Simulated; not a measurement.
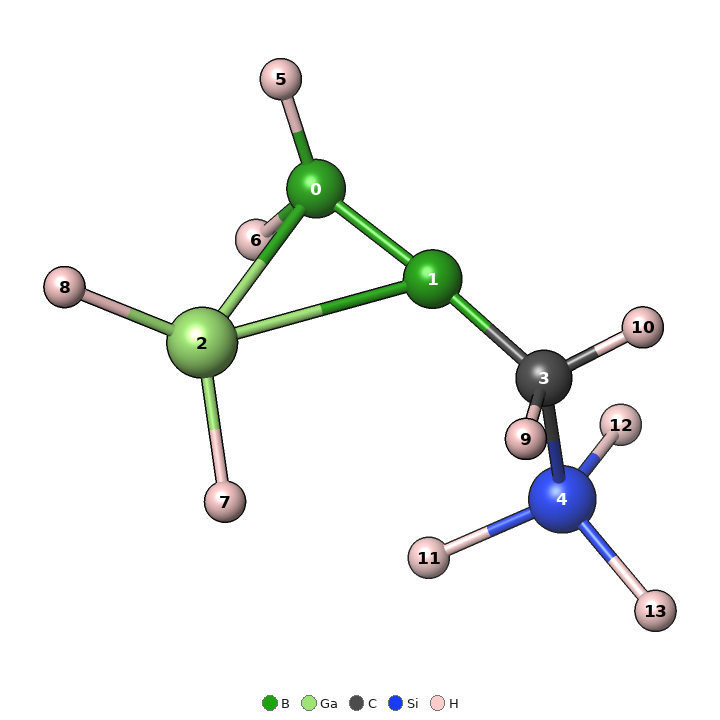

The picture shows the input geometry. Atoms are numbered from 0, in the order of the input.

The calculation was set up as follows.

```yaml
crystal:
  periodic: [false, false, false]
  atoms:
    - {symbol: B, position_ang: [-0.775372, 0.744137, 1.707495]}
    - {symbol: B, position_ang: [-0.271664, -0.390271, 0.802368]}
    - {symbol: Ga, position_ang: [-1.899517, 1.156465, -0.105121]}
    - {symbol: C, position_ang: [0.332294, -1.391001, -0.152518]}
    - {symbol: Si, position_ang: [1.863844, -0.563513, -0.921787]}
    - {symbol: H, position_ang: [-1.534795, 0.699461, 2.627693]}
    - {symbol: H, position_ang: [-0.265664, 1.824456, 1.418482]}
    - {symbol: H, position_ang: [-1.378275, 1.128672, -1.597573]}
    - {symbol: H, position_ang: [-3.272236, 1.860339, 0.183937]}
    - {symbol: H, position_ang: [-0.319112, -1.718516, -0.967661]}
    - {symbol: H, position_ang: [0.727680, -2.264088, 0.379132]}
    - {symbol: H, position_ang: [1.522022, 0.769871, -1.473163]}
    - {symbol: H, position_ang: [2.912690, -0.420456, 0.116659]}
    - {symbol: H, position_ang: [2.358094, -1.435565, -2.017943]}
basis:
  gaussian: {orbitals: "6-31G*"}
hamiltonian: {xc: {name: revPBE}, dispersion: d3bj}
md: {timestep: 1 fs, n_steps: 50, ensemble: nve, temperature: 1000, initial_velocities: maxwell_boltzmann, seed: 72}
```

It was started with:

```sh
dft run in.yaml --threads 2 --pin off --events-out ev --progress --plain --max-ram 32768MiB --backend cpu
```

Result (its end):

```
mean field -62775.21121776 eV, -2306.9464616862 hartree, gradient 1.3e-5 eV, S^2 0.000000; 1 other end points of the search recorded, 0 dependent functions left out
the calculation of the forces begins
reference -62775.21128774 eV, -2306.9464642579 hartree; 35, 35 occupied and 82, 82 virtual orbitals, 1451 factors
md step    50: t =    50.00 fs  T =   442.7 K  F+E_penalty+E_count = -62775.97433648 eV  E_kin = 0.686694 eV  conserved = -62775.28764237 eV  (32 SCF iters, 5 dispersion substeps)
Total energy: -62775.97440646 eV, -2306.9745083535 hartree
Atom 0 at    -0.497219     0.678192     1.812097 Å, force    -1.222636    -0.439827     1.251203 eV/Å
Atom 1 at    -0.284185    -0.301333     0.644262 Å, force    -0.054874    -0.385524     0.324452 eV/Å
Atom 2 at    -1.951032     1.165376    -0.127904 Å, force     1.218267    -0.373028    -0.642724 eV/Å
Atom 3 at     0.333974    -1.368993    -0.221171 Å, force    -1.269004    -1.870624     0.460009 eV/Å
Atom 4 at     1.864251    -0.570552    -0.838990 Å, force     2.452931     0.218287    -0.220885 eV/Å
Atom 5 at    -1.357480     0.465816     2.720129 Å, force     0.570033     0.111334    -0.823099 eV/Å
Atom 6 at     0.278650     1.543209     2.063214 Å, force     0.153790     0.799557    -0.237816 eV/Å
Atom 7 at    -1.563285     0.941064    -1.719425 Å, force    -0.256781     0.102324     0.377980 eV/Å
Atom 8 at    -3.263856     1.911069     0.154926 Å, force    -0.549961     0.308223     0.251490 eV/Å
Atom 9 at    -0.119948    -1.706521    -1.225868 Å, force     0.269046     0.206227     1.345301 eV/Å
Atom 10 at     0.702343    -2.239771     0.447650 Å, force    -0.682328     0.856223    -1.033987 eV/Å
Atom 11 at     1.348839     0.534970    -1.724384 Å, force     0.501946    -0.017396    -0.000307 eV/Å
Atom 12 at     3.024288    -0.120940     0.201178 Å, force    -1.363127    -0.337494    -0.983910 eV/Å
Atom 13 at     2.384079    -1.813790    -1.587046 Å, force     0.232699     0.821716    -0.067708 eV/Å
Dipole moment:     0.097268    -0.310906    -0.269601 e Å
```

The calculation finished and met its thresholds.

The run behind this (14 atoms in its input) took 2.5 min of wall time on 2 threads of AMD EPYC 7R13. The host was shared, and the program was a development build.
